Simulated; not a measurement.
AlH$_{3}$O$_{3}$

| atom | x (Å) | y (Å) | z (Å) |
| --- | --- | --- | --- |
| Al | 0.0184 | -0.2825 | 0.0870 |
| O | -0.0950 | -0.0592 | 1.7640 |
| H | -0.8879 | 0.0106 | 2.2988 |
| O | 1.5909 | -0.3074 | -0.5463 |
| H | 1.7793 | -0.4580 | -1.4763 |
| O | -1.2952 | -0.4735 | -0.9758 |
| H | -2.2297 | -0.5099 | -0.7608 |

The calculation used an electronic-structure code, RKS B3LYP-D4/def2-SVP.

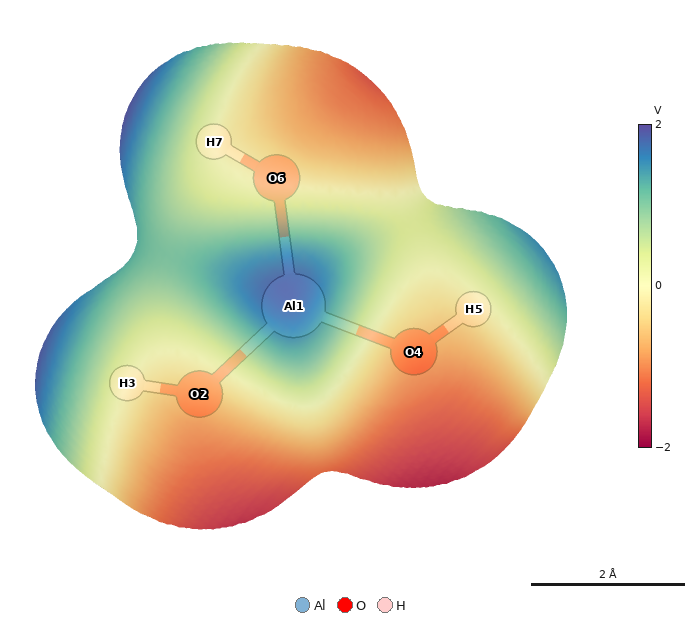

Figure 1. The molecular electrostatic potential painted on the density surface at 0.001 e/bohr³, seen at a tilt; red is negative and blue positive.

Describe the electrostatic potential map.

The most negative region (about −1.7 V) lies over O4, the most positive (about +1.9 V) over Al1, H3 and H7. O4 is a likely acceptor of a hydrogen bond.

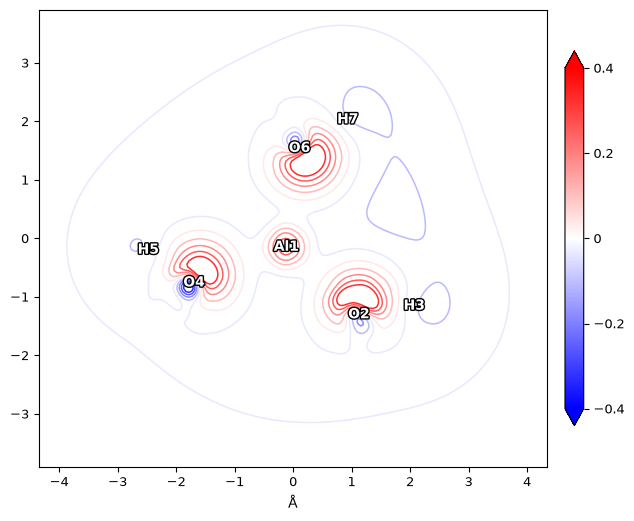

Figure 2. The LUMO on the molecular plane (values in Å⁻³ᐟ²; the overall sign is arbitrary).

Where does this orbital lie, and at what energy?

Its weight (Hirshfeld) is mainly on Al1 (about 55 %), O6 (about 10 %), O2 (about 10 %), O4 (about 10 %), H7 (about 5 %) and H3 (about 5 %); it is symmetric in the molecular plane (an in-plane orbital: σ, lone-pair or in-plane π type). Its energy is −0.52 eV.

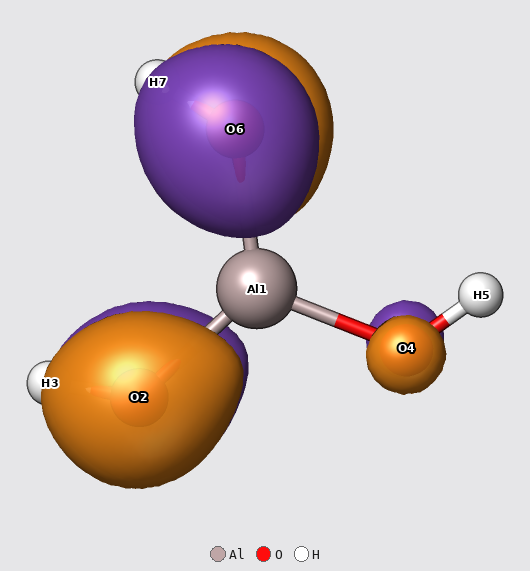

Figure 3. The HOMO−1 at ±0.1 Å⁻³ᐟ² (orange and purple are the two phases), seen across its widest extent.

Describe this orbital and give its energy.

By Hirshfeld shares it lies mainly on O6 (about 45 %) and O2 (about 40 %); it changes sign across the molecular plane (π type). Its energy is −8.32 eV.

Time and hardware: the B3LYP-D4/def2-SVP relaxation behind this (7 atoms in its input) needed 15 s on one thread of Arm Neoverse V2, with a peak memory of 0.16 GiB. Launch command: `dft run input.yaml --threads 1 --pin off --max-ram 2048MiB --backend cpu --events-out ev --progress --plain --runs-dir out`. The host was shared, so the time is rough. The program was a development build.
